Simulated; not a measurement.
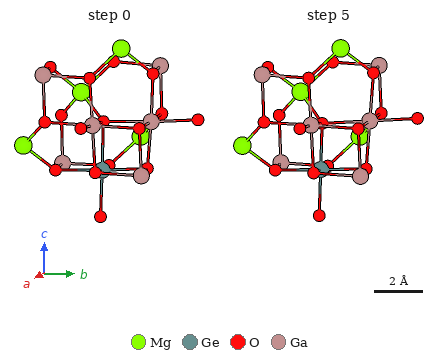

The structure of a defect cell of composition Mg₈Ge₂O₃₂Ga₁₄ before (left) and after (right) a relaxation, at one scale.

A ball-and-stick model of the atoms within 4.2 Å of the atom that moves most (axes of the cell of the calculation), seen slightly off an axis.

These are results of an electronic-structure code, DFT, PBEsol, PAW, plane waves, not measurements. Settings: plane-wave cutoff 420 eV; k-point mesh 1 × 1 × 1; mesh shifted by (0.25, 0.25, 0.25); no spin polarisation; atoms relaxed in a fixed cell; force threshold 0.03 eV/Å; at most 80 steps.

Question: Summarise the run.

Answer: The largest moves, 0.090 Å, are those of O atoms. By element the largest moves are O 0.090 Å, Mg 0.073 Å, Ga 0.068 Å, Ge 0.047 Å. The lattice vectors keep their values. Among the contacts that change: Ge–O 2.062 → 1.951 Å, Mg–O 1.900 → 1.989 Å, Ga–O 1.955 → 2.042 Å, Ge–O 2.010 → 1.951 Å. Among the angles between lasting bonds that change: O–Ga–O 92.6° → 98.1°, O–Ga–O 85.6° → 80.9°, O–Mg–O 112.4° → 108.3°. Over 5 geometry steps the energy falls by 0.593 eV per cell of the calculation. The largest force component goes from 1.1 to 0.019 eV/Å.

Limits of the set-up: the periodic images lie only 8.4 Å apart, so the values are limited by the cell's size.

The run behind this (56 atoms in its input, 3 SCF iterations) needed 43 s of wall time on 7 threads of Arm Neoverse V2. The command was `dft run in.yaml --threads 7 --pin off --max-ram 13300MiB --runs-dir r --events-out ev --progress --plain`. The host was shared, and the program was a development build.
